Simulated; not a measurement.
Geometry relaxation of GaSiH7O3 (part 1 of 2)

- system: GaSiH7O3
- method: RKS PBE0/def2-SVP

The input holds or restrains some coordinates. It belongs to a series of runs on one base structure; here: pulled along the bonds that form and break, towards end B. Figures and captions count atoms from 1; the log counts them from 0 in places.

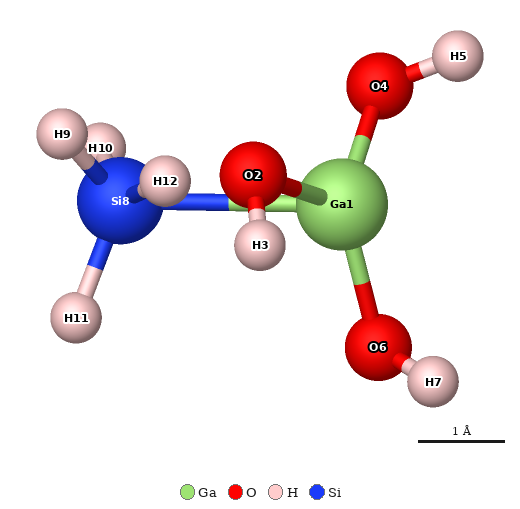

Fig. 1: The starting structure (ball-and-stick view, seen at a tilt; atoms are numbered from 1 in the order of the input). Sticks mark near contacts.

The input
```yaml
crystal:
  periodic: [false, false, false]
  atoms:
    - { symbol: Ga, position_ang: [0.0, 0.0, 0.0] }
    - { symbol: O, position_ang: [0.0, 0.0, 2.14] }
    - { symbol: H, position_ang: [-0.9095, -0.2814, 2.4771] }
    - { symbol: O, position_ang: [1.5501, 0.0, -0.895] }
    - { symbol: H, position_ang: [1.85, -0.9519, -1.0499] }
    - { symbol: O, position_ang: [-1.5501, 0.0, -0.895] }
    - { symbol: H, position_ang: [-2.0598, -0.8467, -0.6865] }
    - { symbol: Si, position_ang: [0.1179, 2.493, 0.8293] }
    - { symbol: H, position_ang: [0.6941, 2.5339, 2.1701] }
    - { symbol: H, position_ang: [0.9521, 3.2709, -0.0821] }
    - { symbol: H, position_ang: [-1.2271, 3.0603, 0.8608] }
    - { symbol: H, position_ang: [0.0596, 1.2607, 1.9837] }
basis:
  gaussian: { orbitals: def2-SVP }
hamiltonian:
  xc: pbe0
relax:
  f_tol: 0.15
  max_steps: 25
  restrain:
    - { distance: [0, 7], at: 2.33, k: 30.0 }
    - { distance: [11, 1], at: 1.01, k: 30.0 }
    - { distance: [0, 1], at: 2.99, k: 30.0 }
    - { distance: [11, 7], at: 2.66, k: 30.0 }
```

Run on 4 threads of Arm Neoverse V1, 24 GiB of memory available, shared host.

Command:
```bash
dft run input.yaml --threads 4 --pin off --max-ram 5120MiB --backend cpu --events-out ev --progress --plain --runs-dir out
```

Output
```
The last accepted step is kept in [file] (removed where the run ends without a failure and the disk answers)
Engine: dft, aarch64-unknown-linux-gnu
Functional definition: PBE0
  parameter a = 0.25
  parameter kappa = 0.804
  parameter beta = 0.06672455060314922
  exchange = (1 - a)*pbe_x(kappa = kappa, mu = beta*pi^2/3) + a*exact_x
  correlation = pbe_c(beta = beta)
1311 factors; integrals over basis functions are off by at most 3.1e-4 eV
mean field evaluation 1: about -66467.0712 eV, gradient 8.1e1 eV
mean field evaluation 2: about -66436.3295 eV, gradient 1.5e2 eV
mean field evaluation 4: about -66478.6764 eV, gradient 1.0e1 eV
mean field evaluation 8: about -66478.8731 eV, gradient 2.8e-1 eV
mean field evaluation 16: about -66478.8734 eV, gradient 6.9e-5 eV
mean field -66478.87336039 eV, -2443.0535349957 hartree, gradient 1.3e-5 eV, S^2 0.000000; 0 other end points of the search recorded, 0 dependent functions left out
the calculation of the forces begins
reference -66478.87339285 eV, -2443.0535361884 hartree; 38, 38 occupied and 89, 89 virtual orbitals, 1311 factors
relax step   1: F+E_penalty+E_count = -66478.87336039 eV  Δ(F+E_penalty+E_count) = +0.000e0 eV  max|allowed force component| = 3.617e0 eV/Å  E_restraint = 27.34123332 eV  max|allowed force component, restraints' pulls added| = 3.263e1 eV/Å  Δτ_max = 0.0000 Å  (29 SCF iters, accepted)
  distance Ga 0 - Si 7 = 2.6300 Å
  distance H 11 - O 1 = 1.2717 Å
  distance Ga 0 - O 1 = 2.1400 Å
  distance H 11 - Si 7 = 1.6896 Å
these checks for a lower state are left out or cut short: starts, cluster_reference, orbital_swaps, neighbouring_geometries, increment
1311 factors; integrals over basis functions are off by at most 3.6e-4 eV
mean field -66479.87933605 eV, -2443.0905039192 hartree, gradient 6.3e-5 eV, S^2 0.000000; 0 other end points of the search recorded, 0 dependent functions left out
[... from here on the field's lines of each further geometry are left out, up to the last ...]
relax step   2: F+E_penalty+E_count = -66479.87933605 eV  Δ(F+E_penalty+E_count) = -1.006e0 eV  max|allowed force component| = 3.552e0 eV/Å  E_restraint = 13.08477573 eV  max|allowed force component, restraints' pulls added| = 2.097e1 eV/Å  Δτ_max = 0.1948 Å  (30 SCF iters, accepted)
relax step   3: F+E_penalty+E_count = -66480.45234943 eV  Δ(F+E_penalty+E_count) = -5.730e-1 eV  max|allowed force component| = 2.853e0 eV/Å  E_restraint = 4.49017960 eV  max|allowed force component, restraints' pulls added| = 1.025e1 eV/Å  Δτ_max = 0.1947 Å  (29 SCF iters, accepted)
relax step   4: F+E_penalty+E_count = -66480.88386635 eV  Δ(F+E_penalty+E_count) = -4.315e-1 eV  max|allowed force component| = 2.832e0 eV/Å  E_restraint = 0.51585267 eV  max|allowed force component, restraints' pulls added| = 3.400e0 eV/Å  Δτ_max = 0.1946 Å  (29 SCF iters, accepted)
relax step   5: F+E_penalty+E_count = -66481.26050340 eV  Δ(F+E_penalty+E_count) = -3.766e-1 eV  max|allowed force component| = 2.013e0 eV/Å  E_restraint = 0.00853614 eV  max|allowed force component, restraints' pulls added| = 2.130e0 eV/Å  Δτ_max = 0.1942 Å  (29 SCF iters, accepted)
relax step   6: F+E_penalty+E_count = -66481.41360873 eV  Δ(F+E_penalty+E_count) = -1.531e-1 eV  max|allowed force component| = 1.516e0 eV/Å  E_restraint = 0.00799475 eV  max|allowed force component, restraints' pulls added| = 1.218e0 eV/Å  Δτ_max = 0.2000 Å  (29 SCF iters, accepted)
relax step   7: F+E_penalty+E_count = -66481.52012719 eV  Δ(F+E_penalty+E_count) = -1.065e-1 eV  max|allowed force component| = 9.981e-1 eV/Å  E_restraint = 0.01365370 eV  max|allowed force component, restraints' pulls added| = 4.765e-1 eV/Å  Δτ_max = 0.2000 Å  (28 SCF iters, accepted)
relax step   8: F+E_penalty+E_count = -66481.56150107 eV  Δ(F+E_penalty+E_count) = -4.137e-2 eV  max|allowed force component| = 8.578e-1 eV/Å  E_restraint = 0.01649948 eV  max|allowed force component, restraints' pulls added| = 1.840e-1 eV/Å  Δτ_max = 0.2000 Å  (29 SCF iters, accepted)
relax step   9: F+E_penalty+E_count = -66481.57903959 eV  Δ(F+E_penalty+E_count) = -1.754e-2 eV  max|allowed force component| = 8.805e-1 eV/Å  E_restraint = 0.01594644 eV  max|allowed force component, restraints' pulls added| = 1.073e-1 eV/Å  Δτ_max = 0.2000 Å  (28 SCF iters, accepted)
relax step  10: F+E_penalty+E_count = -66481.57295555 eV  Δ(F+E_penalty+E_count) = +6.084e-3 eV  max|allowed force component| = 1.007e0 eV/Å  E_restraint = 0.01196916 eV  max|allowed force component, restraints' pulls added| = 4.940e-1 eV/Å  Δτ_max = 0.1943 Å  (27 SCF iters, rejected (line search))
relax step  11: F+E_penalty+E_count = -66481.58587617 eV  Δ(F+E_penalty+E_count) = -6.837e-3 eV  max|allowed force component| = 8.839e-1 eV/Å  E_restraint = 0.01579202 eV  max|allowed force component, restraints' pulls added| = 2.619e-1 eV/Å  Δτ_max = 0.0936 Å  (25 SCF iters, accepted)
relax step  12: F+E_penalty+E_count = -66481.58821723 eV  Δ(F+E_penalty+E_count) = -2.341e-3 eV  max|allowed force component| = 8.989e-1 eV/Å  E_restraint = 0.01525397 eV  max|allowed force component, restraints' pulls added| = 2.650e-1 eV/Å  Δτ_max = 0.0979 Å  (25 SCF iters, accepted)
relax step  13: F+E_penalty+E_count = -66481.59043458 eV  Δ(F+E_penalty+E_count) = -2.217e-3 eV  max|allowed force component| = 8.911e-1 eV/Å  E_restraint = 0.01512108 eV  max|allowed force component, restraints' pulls added| = 2.778e-1 eV/Å  Δτ_max = 0.0833 Å  (25 SCF iters, accepted)
the calculation of the forces begins
reference -66481.59474035 eV, -2443.1535438646 hartree; 38, 38 occupied and 89, 89 virtual orbitals, 1311 factors
relax step  14: F+E_penalty+E_count = -66481.59470817 eV  Δ(F+E_penalty+E_count) = -4.274e-3 eV  max|allowed force component| = 8.702e-1 eV/Å  E_restraint = 0.01593169 eV  max|allowed force component, restraints' pulls added| = 2.346e-2 eV/Å  Δτ_max = 0.0412 Å  (25 SCF iters, accepted)
```

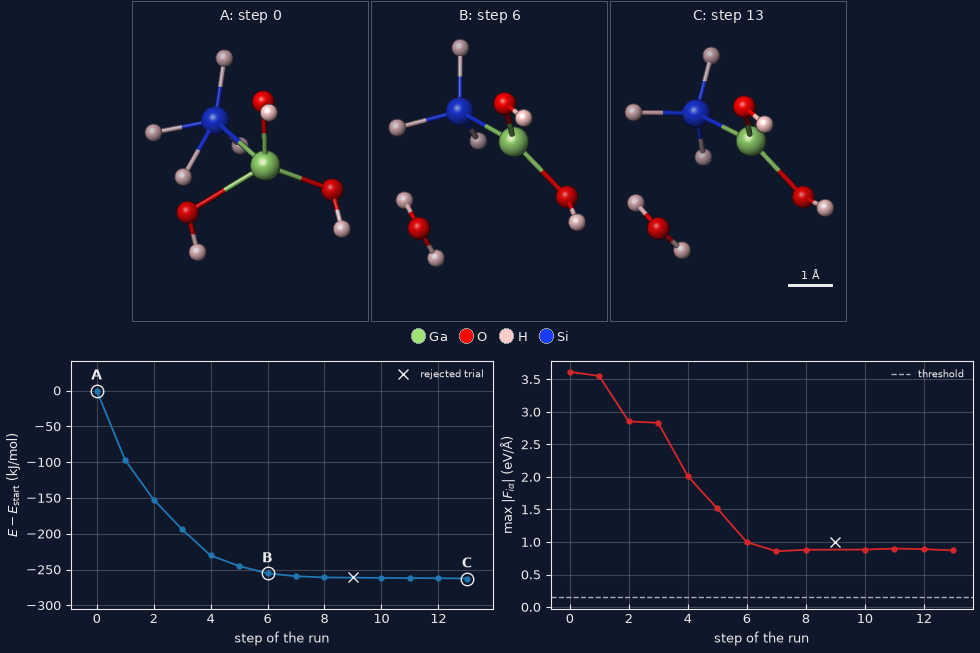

Fig. 2: Frames of the restrained relaxation (ball-and-stick view, seen at a tilt) above the curves, on which the letters mark them (the first geometry is step 0 here and step 1 in the log).

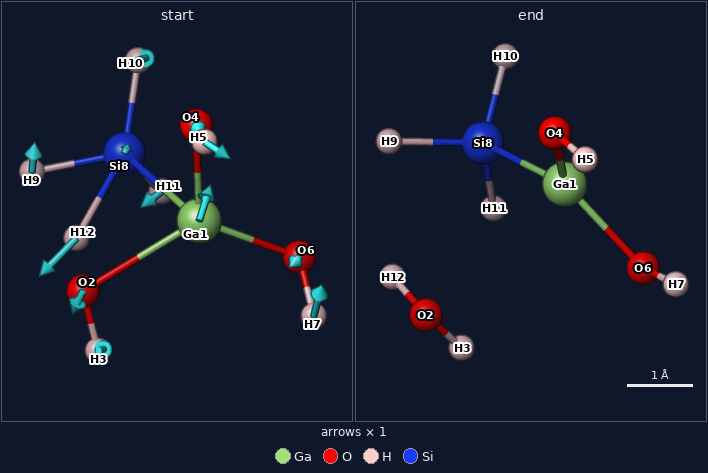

Fig. 3: Before (left) and after (right) the restrained relaxation, at one scale (ball-and-stick view, seen at a tilt). The teal arrows give the displacements, at true length. Over 13 geometry steps the energy falls by 262.6 kJ/mol. The largest force component goes from 3.6 to 0.87 eV/Å. The line search rejected the trial step at point 9 (counted from 0) and went back. The atom that moves furthest after the best rigid fit is H12 (0.85 Å). By element the largest moves are H 0.85 Å, Ga 0.66 Å, O 0.48 Å, Si 0.18 Å. Among the contacts that change: Si8–H12 1.690 → 2.666 Å, Ga1–O2 2.140 → 2.978 Å, O2–H12 1.272 → 0.983 Å, Ga1–Si8 2.630 → 2.343 Å. New bonds form: O2–H12 (1.27 → 0.98 Å). Bonds break: Ga1–O2 (2.14 → 2.98 Å), Si8–H12 (1.69 → 2.67 Å). Among the angles that change: O4–Ga1–Si8 96.8° → 122.8°, O6–Ga1–Si8 101.3° → 118.0°, Ga1–O6–H7 109.5° → 116.7°. (Atoms are counted from 1 in the order of the input.)

```
  distance Ga 0 - Si 7 = 2.3427 Å
  distance H 11 - O 1 = 0.9831 Å
  distance Ga 0 - O 1 = 2.9781 Å
  distance H 11 - Si 7 = 2.6660 Å
1311 factors; integrals over basis functions are off by at most 6.6e-4 eV
mean field -66481.59470817 eV, -2443.1535426819 hartree, gradient 4.5e-5 eV, S^2 0.000000; 1 other end points of the search recorded, 0 dependent functions left out
the calculation of the forces begins
reference -66481.59474035 eV, -2443.1535438646 hartree; 38, 38 occupied and 89, 89 virtual orbitals, 1311 factors
Total energy: -66481.59474035 eV, -2443.1535438646 hartree
Atom 0 at     0.123000     0.516088    -0.389069 Å, force    -0.059038    -0.409787     0.172276 eV/Å
Atom 1 at    -0.293860     0.025170     2.518561 Å, force     0.317306     0.813431    -0.131046 eV/Å
Atom 2 at    -1.246749     0.151039     2.423951 Å, force     0.003120    -0.005947    -0.000934 eV/Å
Atom 3 at     1.596144    -0.324172    -0.955448 Å, force     0.012334     0.006908    -0.002075 eV/Å
Atom 4 at     1.482695    -1.223744    -1.276817 Å, force    -0.005250     0.003077     0.003229 eV/Å
Atom 5 at    -1.481774    -0.218957    -0.708775 Å, force    -0.012369     0.003220     0.001717 eV/Å
Atom 6 at    -1.485526    -1.074442    -1.148730 Å, force     0.002856     0.001385    -0.002578 eV/Å
Atom 7 at     0.183554     2.592841     0.693322 Å, force     0.023701     0.448056     0.011892 eV/Å
Atom 8 at     1.148650     2.542625     1.839677 Å, force     0.007989     0.000502     0.000316 eV/Å
Atom 9 at     0.579159     3.740557    -0.177654 Å, force    -0.001025     0.014333     0.001650 eV/Å
Atom 10 at    -1.164952     2.893595     1.270895 Å, force    -0.000260    -0.005015     0.002857 eV/Å
Atom 11 at     0.036958     0.918202     2.762586 Å, force    -0.289363    -0.870164    -0.057302 eV/Å
Dipole moment:    -0.228266    -0.082980     0.049007 e Å
```

Trajectory as extended XYZ (Å, eV, eV/Å), 14 frames, from step=1 to step=14
```
12
Properties=species:S:1:pos:R:3:forces:R:3 step=1 energy=-66478.87336
Ga    0.0000    0.0000    0.0000    0.3287   3.2639   0.9600
O     0.0000    0.0000    2.1400   -1.6934   0.2749  -0.0352
H    -0.9095   -0.2814    2.4771    1.6019   0.6444  -0.3820
O     1.5501    0.0000   -0.8950    0.7673  -2.9659  -0.0383
H     1.8500   -0.9519   -1.0499   -0.3051   1.9073   0.0470
O    -1.5501    0.0000   -0.8950   -1.3135  -2.7650   0.7648
H    -2.0598   -0.8467   -0.6865    0.6979   1.7184  -0.6763
Si    0.1179    2.4930    0.8293   -0.5359   0.1562  -2.5892
H     0.6941    2.5339    2.1701    0.2778   0.4440   1.2004
H     0.9521    3.2709   -0.0821    0.5616   0.4187  -0.1281
H    -1.2271    3.0603    0.8608   -0.5568   0.5196   0.3084
H     0.0596    1.2607    1.9837    0.1697  -3.6165   0.5682
12
Properties=species:S:1:pos:R:3:forces:R:3 step=2 energy=-66479.87934
Ga    0.0043    0.0957   -0.1016    0.2454   3.4639   1.2416
O     0.0027    0.0037    2.2835   -0.2998   1.6998  -1.0179
H    -0.9138   -0.2809    2.4826    0.5100   0.6732   0.0907
O     1.5677   -0.0134   -0.9049    1.0234  -2.2095  -0.2495
H     1.8491   -0.9471   -1.0502   -0.0123   1.0051  -0.1247
O    -1.5679   -0.0128   -0.9022   -1.3073  -2.0840   0.3364
H    -2.0572   -0.8422   -0.6881    0.2808   0.9087  -0.5206
Si    0.1162    2.5369    0.7077   -0.7540  -2.1021   0.8613
H     0.6877    2.5376    2.1574   -0.2320   0.1210  -0.4962
H     0.9672    3.2862   -0.0967    1.3597   1.5028  -1.1484
H    -1.2340    3.0674    0.8607   -0.5802   0.5731   0.0571
H     0.0554    1.1077    2.1042   -0.2338  -3.5520   0.9703
```

Timing: the PBE0/def2-SVP relaxation behind this (12 atoms in its input) needed 36 s (wall time) on 4 threads of Arm Neoverse V1. The machine was shared, and the program was a development build.
